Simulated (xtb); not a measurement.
# C4H9ClO (2-chloroethyl ethyl ether): GFN2-xTB

Aim: the vertical ionisation energy of C4H9ClO (2-chloroethyl ethyl ether) at GFN2-xTB, from 2 runs. 

The calculation is run with xtb 6.7.1 later snapshot.

11 further runs of the same task are left out: 11 set aside as unsound or not needed.

## Step 1: Starting point

The species is C4H9ClO (15 atoms), meant as a singlet with charge 0. As SMILES, `CCOCCCl`. Geometry: relaxed at PBE0-D4/def2-TZVP. This is one conformer, not always the lowest.

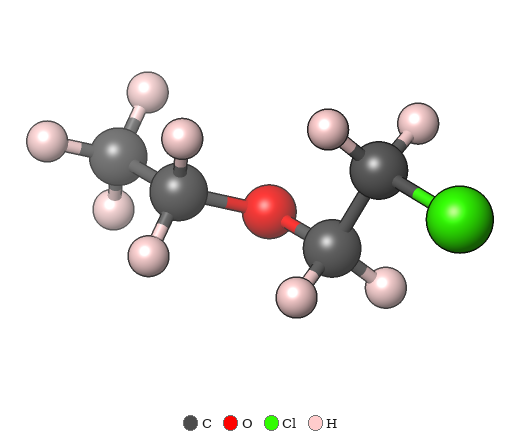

The structure, seen from a chosen angle (carbon dark grey, oxygen red, chlorine green, hydrogen pink).

## Step 2: Energy and forces at GFN2-xTB

Contents of coord:

```
$coord
      0.844537502357     -4.427855077133     -0.136211459063  c
      1.254797044013     -1.612654480233     -0.029536419328  c
     -0.848241365561     -0.409768212864     -1.144304757506  o
     -0.665618232877      2.232125601147     -1.245424002435  c
     -1.521116146756      3.429834018935      1.215377357053  c
     -1.326474355920      6.780072773500      0.988893681017  cl
     -0.856027037194     -4.954276083670      0.906029190452  h
      0.627048922673     -5.053656780564     -2.089564662305  h
      2.453110174160     -5.417844799302      0.695192446727  h
      1.499459885368     -0.999154893873      1.939936147757  h
      2.981742160263     -1.082132768006     -1.058057657178  h
      1.269744777659      2.837140317207     -1.687430942985  h
     -1.893392193308      2.873234086187     -2.776026574337  h
     -0.340056216126      2.861933523962      2.802369356514  h
     -3.479514918751      2.942964980186      1.618758295616  h
$end
```

Command:

```console
xtb coord --gfn 2 --grad | tee out.txt
```

What it wrote:

```text
* xtb version 6.7.1
[...]
          :  # basis functions                  39          :
[...]
          :  # electrons                        38          :
[...]
          :  Hamiltonian                  GFN2-xTB          :
[...]
          :  net charge                          0          :
          :  unpaired electrons                  0          :
[...]
   *** convergence criteria satisfied after 12 iterations ***
[...]
         ::                     SUMMARY                     ::
         :::::::::::::::::::::::::::::::::::::::::::::::::::::
         :: total energy             -21.760035173494 Eh    ::
         :: gradient norm              0.017116627624 Eh/a0 ::
         :: HOMO-LUMO gap              6.553515094118 eV    ::
         ::.................................................::
         :: SCC energy               -21.956498987543 Eh    ::
         :: -> isotropic ES            0.023052532848 Eh    ::
         :: -> anisotropic ES          0.002777529453 Eh    ::
         :: -> anisotropic XC          0.005387071232 Eh    ::
         :: -> dispersion             -0.008184567911 Eh    ::
         :: repulsion energy           0.196463814049 Eh    ::
         :: add. restraining           0.000000000000 Eh    ::
         :: total charge              -0.000000000000 e     ::
         :::::::::::::::::::::::::::::::::::::::::::::::::::::
[...]
        19        2.0000           -0.4066098             -11.0644 (HOMO)
        20                         -0.1657726              -4.5109 (LUMO)
[...]
     #   Z          covCN         q      C6AA      α(0)
     1   6          3.750    -0.111    22.693     6.794
     2   6          3.699     0.089    19.250     6.275
     3   8          1.702    -0.312    19.205     5.917
     4   6          3.736     0.079    19.348     6.277
     5   6          3.713     0.020    20.366     6.448
     6  17          0.923    -0.203   105.546    15.717
     7   1          0.924     0.056     2.249     2.345
     8   1          0.924     0.058     2.228     2.334
     9   1          0.924     0.046     2.367     2.406
    10   1          0.923     0.018     2.766     2.601
    11   1          0.923     0.022     2.696     2.568
    12   1          0.923     0.036     2.497     2.471
    13   1          0.924     0.063     2.162     2.299
    14   1          0.925     0.065     2.141     2.288
[...]
molecular dipole:
                 x           y           z       tot (Debye)
 q only:        0.313      -0.829       0.133
   full:        0.432      -0.723       0.215       2.209
molecular quadrupole (traceless):
[...]
          | TOTAL ENERGY              -21.760035173494 Eh   |
          | GRADIENT NORM               0.017116627624 Eh/α |
          | HOMO-LUMO GAP               6.553515094118 eV   |
           -------------------------------------------------
[...]
```

Standard error:

```text
normal termination of xtb
```

Wall time 0.038 s (1 thread of Arm Neoverse N1, shared host).

## Step 3: The doublet cation at the same level

Contents of input.inp:

```
$chrg 1
$spin 1
$end
```

Contents of in.coord:

```
$coord angs
     0.4469100    -2.3431200    -0.0720800  C
     0.6640100    -0.8533800    -0.0156300  C
    -0.4488700    -0.2168400    -0.6055400  O
    -0.3522300     1.1811900    -0.6590500  C
    -0.8049400     1.8149900     0.6431500  C
    -0.7019400     3.5878600     0.5233000  Cl
    -0.4529900    -2.6216900     0.4794500  H
     0.3318200    -2.6742800    -1.1057500  H
     1.2981300    -2.8670000     0.3678800  H
     0.7934800    -0.5287300     1.0265700  H
     1.5778700    -0.5726400    -0.5599000  H
     0.6719200     1.5013500    -0.8929500  H
    -1.0019400     1.5204500    -1.4690100  H
    -0.1799500     1.5144700     1.4829500  H
    -1.8412800     1.5573500     0.8566100  H
$end
```

Command:

```console
xtb in.coord --json --gfn 2 --grad -I input.inp | tee run.log
```

What it wrote (excerpt; [...] marks lines left out):

```text
* xtb version 6.7.1
[...]
          :  # basis functions                  39          :
[...]
          :  # electrons                        37          :
[...]
          :  Hamiltonian                  GFN2-xTB          :
[...]
          :  net charge                          1          :
          :  unpaired electrons                  1          :
[...]
   *** convergence criteria satisfied after 18 iterations ***
[...]
         ::                     SUMMARY                     ::
         :::::::::::::::::::::::::::::::::::::::::::::::::::::
         :: total energy             -21.255483059019 Eh    ::
         :: gradient norm              0.045492770705 Eh/a0 ::
         :: HOMO-LUMO gap              6.916415166784 eV    ::
         ::.................................................::
         :: SCC energy               -21.451946873073 Eh    ::
         :: -> isotropic ES            0.097775633644 Eh    ::
         :: -> anisotropic ES         -0.008850768813 Eh    ::
         :: -> anisotropic XC          0.006304466015 Eh    ::
         :: -> dispersion             -0.007014289318 Eh    ::
         :: repulsion energy           0.196463814054 Eh    ::
         :: add. restraining           0.000000000000 Eh    ::
         :: total charge               1.000000000000 e     ::
         :::::::::::::::::::::::::::::::::::::::::::::::::::::
[...]
        19        1.0458           -0.5995243             -16.3139 (HOMO)
        20                         -0.3453507              -9.3975 (LUMO)
[...]
molecular dipole:
                 x           y           z       tot (Debye)
 q only:        0.124       0.552       0.324
   full:        0.191       1.109       0.400       3.037
molecular quadrupole (traceless):
[...]
          | TOTAL ENERGY              -21.255483059019 Eh   |
          | GRADIENT NORM               0.045492770705 Eh/α |
          | HOMO-LUMO GAP               6.916415166784 eV   |
           -------------------------------------------------
[...]
```

Standard error:

```text
normal termination of xtb
```

Run time: 0.042 s. Hardware: 1 thread of Arm Neoverse N1, shared host.

## Step 4: Summary of results

Level: GFN2-xTB.

| quantity | value |
| --- | --- |
| singlet C4H9ClO: total energy | -21.76004 Eh |
| singlet C4H9ClO: dipole moment | 2.21 D |
| singlet C4H9ClO: HOMO energy | -11.06 eV |
| singlet C4H9ClO: LUMO energy | -4.51 eV |
| singlet C4H9ClO: HOMO–LUMO gap | 6.55 eV |
| singlet C4H9ClO: dispersion energy | -21.49 kJ/mol |
| singlet C4H9ClO: largest force on an atom | 0.621 eV/Å |
| singlet C4H9ClO: mean polarisability (D4 model) | 69.0 bohr³ |
| doublet cation: total energy | -21.25548 Eh |
| doublet cation: HOMO energy (partly filled) | -16.31 eV |
| doublet cation: LUMO energy | -9.40 eV |
| doublet cation: dispersion energy | -18.42 kJ/mol |
| doublet cation: largest force on an atom | 1.221 eV/Å |
| doublet cation: mean polarisability (D4 model) | 64.4 bohr³ |
| vertical ionisation energy (to the doublet cation) | 13.730 eV |

The vertical ionisation energy comes to 13.73 eV (317 kcal/mol). The largest force (singlet C4H9ClO) is 0.62 eV/Å: the shape isn't a stationary point for this species at this level. xTB total energies overstate such differences by several eV unless an empirical shift is taken off; none is applied here.
